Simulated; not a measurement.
**CH4BF2N···H2: density, localisation and related maps**

The calculation's input:

```
crystal:
  periodic: [false, false, false]
  atoms:
    - {symbol: B, position_ang: [-0.876328, 0.949905, -0.592925]}
    - {symbol: N, position_ang: [0.188479, 0.120524, -0.925068]}
    - {symbol: C, position_ang: [0.446460, -1.192554, -0.382671]}
    - {symbol: F, position_ang: [-1.802902, 0.579622, 0.290114]}
    - {symbol: F, position_ang: [-1.009202, 2.151717, -1.151877]}
    - {symbol: H, position_ang: [0.704072, 0.825758, 2.579468]}
    - {symbol: H, position_ang: [-0.029802, 0.741907, 2.471504]}
    - {symbol: H, position_ang: [0.858696, 0.457229, -1.595725]}
    - {symbol: H, position_ang: [0.467138, -1.954160, -1.167426]}
    - {symbol: H, position_ang: [-0.344953, -1.453402, 0.318864]}
    - {symbol: H, position_ang: [1.398140, -1.226446, 0.155642]}
basis:
  gaussian: {orbitals: def2-TZVPP}
hamiltonian: {xc: pbe0, dispersion: d4}
output: {orbitals: {seedname: orbitals}}
```

Launched as:

```sh
dft run in.yaml --threads 4 --pin off --events-out ev --progress --plain --max-ram 9574MiB
```

The reactant side of a reaction path; geometry: PBE0-D4/def2-TZVP.

Computed with RKS PBE0-D4/def2-TZVPP.

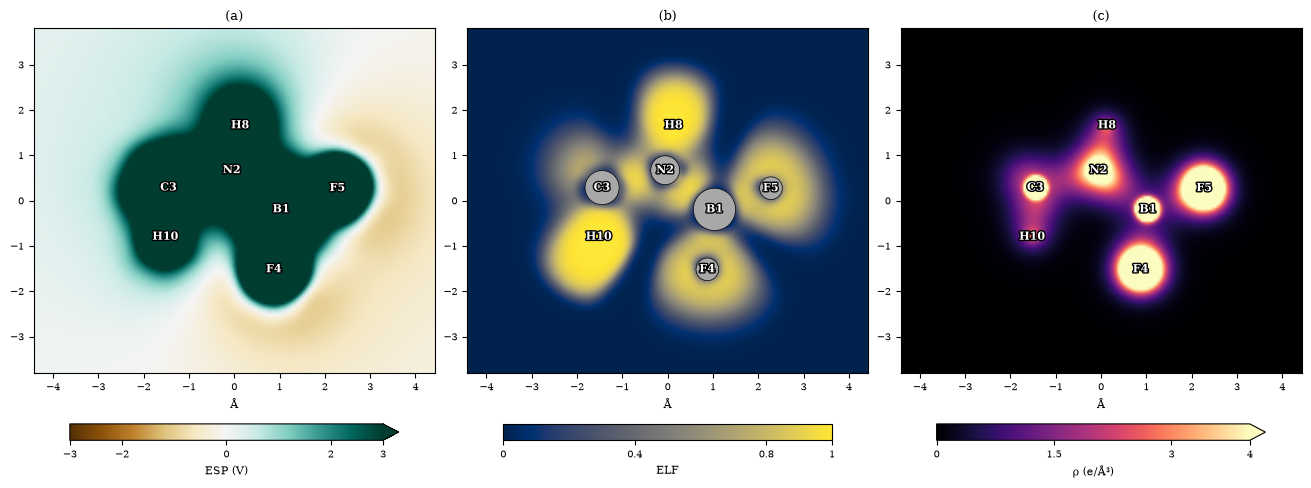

Figure 1. (a) molecular electrostatic potential; (b) ELF; (c) electron density on the plane of atoms B1, N2 and H8. Grey discs cover the atomic cores in the ELF map.

Interpret the plot.

Answer.
- The plane passes through B, N, C, F and H nuclei.
- B–F (1.33 Å): ρ is about 2.2 e/Å³ halfway; the ELF peaks at about 0.85 between the atoms (a shared but strongly polarised pair).
- B–N (1.39 Å): the density is about 2 e/Å³ at the midpoint; the ELF peaks at about 0.95 between the atoms: a polar covalent bond.
- C–N (1.44 Å): ρ is about 1.9 e/Å³ halfway; the ELF peaks at about 0.95 between the atoms (a covalent bond).
- N–H (1.01 Å): the density is about 3 e/Å³ at the midpoint; the ELF climbs to about 1 towards the hydrogen, as it does in any bond to H (a covalent bond by its length).
- C–H (1.09 Å): ρ at the midpoint is about 2.1 e/Å³; the ELF climbs to about 1 towards the hydrogen; an ordinary covalent bond to hydrogen.
- The ELF also peaks beside F4 and F5, away from the bonds: lone-pair regions.
- Outside the dense part of the complex the potential is most negative (−1.1 V) near F5.

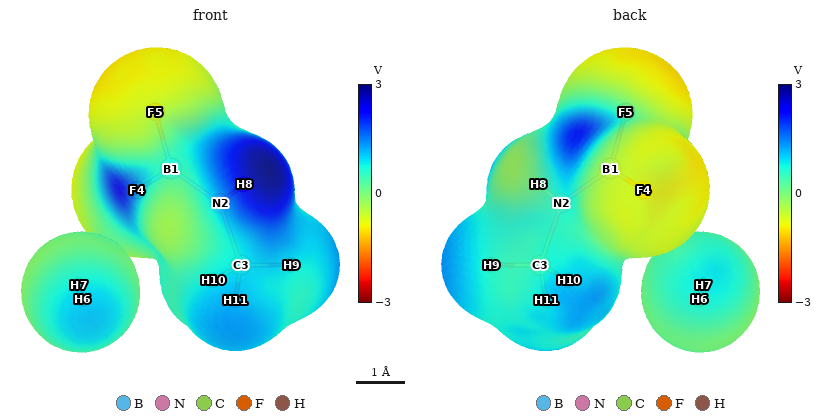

Figure 2. The molecular electrostatic potential painted on the density surface at 0.004 e/bohr³, seen from the front and from behind; red is negative and blue positive.

Where is the surface potential most negative and most positive?

Answer. The most negative region (about −1.0 V) lies over F4 and F5, the most positive (about +2.8 V) over H8.

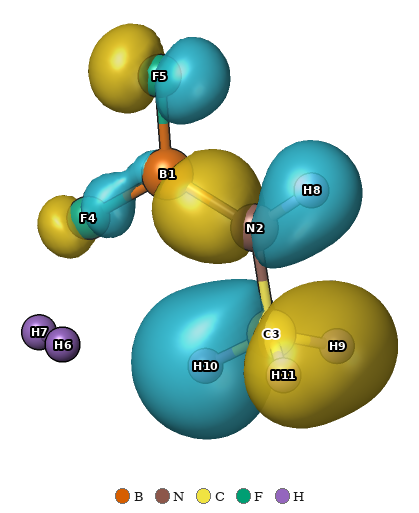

Figure 3. The HOMO−1 at ±0.1 Å⁻³ᐟ² (yellow and cyan are the two phases), seen at a tilt.

What is the character of this orbital?

Answer. By Hirshfeld shares it lies mainly on C3 (about 35 %), H10 (about 20 %), N2 (about 15 %), F5 (about 10 %), H9 (about 5 %) and H11 (about 5 %). Its energy is −10.89 eV.

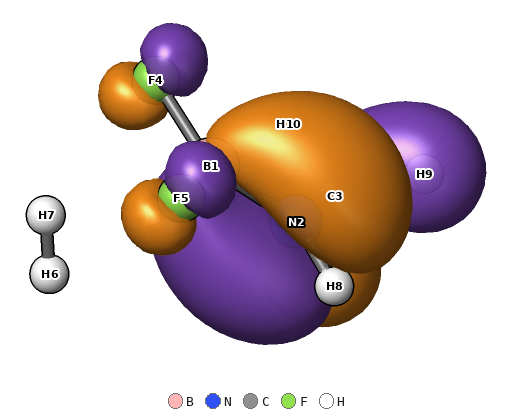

Figure 4. The HOMO at ±0.1 Å⁻³ᐟ² (orange and purple are the two phases), seen from one side.

What is the character of this orbital?

Answer. It lies mainly on N2 (about 55 %), B1 (about 10 %) and C3 (about 10 %). Its energy is −7.83 eV.

Run time: the PBE0-D4/def2-TZVPP run behind this (11 atoms in its input) needed 2.1 s (wall time) on 4 threads of Arm Neoverse V1. The host was shared, and the program was a development build.
